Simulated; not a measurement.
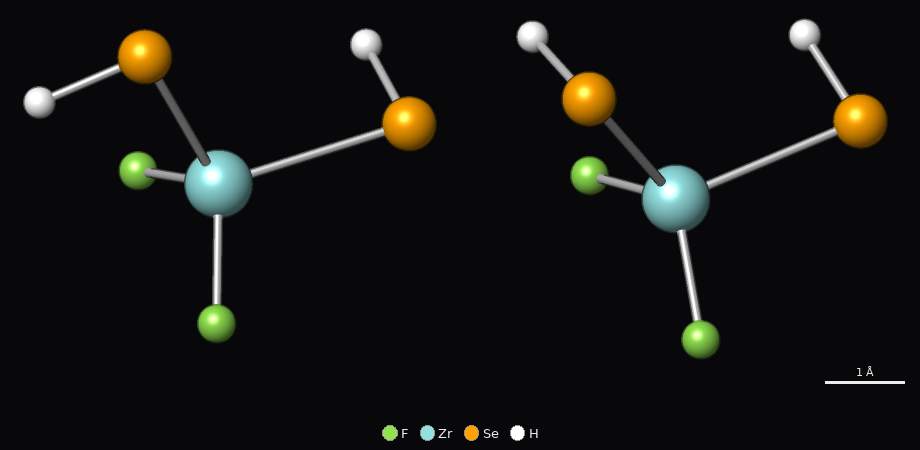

Two geometries of ZrH₂Se₂F₂, drawn at one scale. One is the start of a relaxation, the other its converged end. The picture is a ball-and-stick view, seen at a tilt.

Method: RKS PBE0-D4/def2-TZVP. Set-up: force threshold 0.005 eV/Å; at most 150 steps.

Question: Which of the two is the end point?

Answer: The left one is the relaxed one. The start comes from PBE-D4/def2-SVP. The atom that moves furthest after the best rigid fit is an H atom (1.08 Å). Largest moves by element: H 1.08 Å, Se 0.63 Å, F 0.37 Å, Zr 0.21 Å. Among the contacts that change: Se–Zr 2.583 → 2.560 Å, F–Zr 1.905 → 1.889 Å, H–Se 1.492 → 1.476 Å. Among the angles between lasting bonds that change: F–Zr–F 118.7° → 111.2°, Se–Zr–Se 109.6° → 104.5°, F–Zr–Se 105.2° → 109.8°. Among other motions, groups turn about Se–Zr by about 75°. After 34 accepted moves (39 points after the start) the energy has fallen by 0.030 eV. The largest force component goes from 0.44 to 0.0042 eV/Å. The line search rejected the trial steps at points 4, 6, 13, 14, 27 of the run, counted from 0. The forces were under the threshold at step 36 (counted from 0), but the run went on from there. Cost: 4.3 min on 4 threads of Arm Neoverse V2, on a shared host.
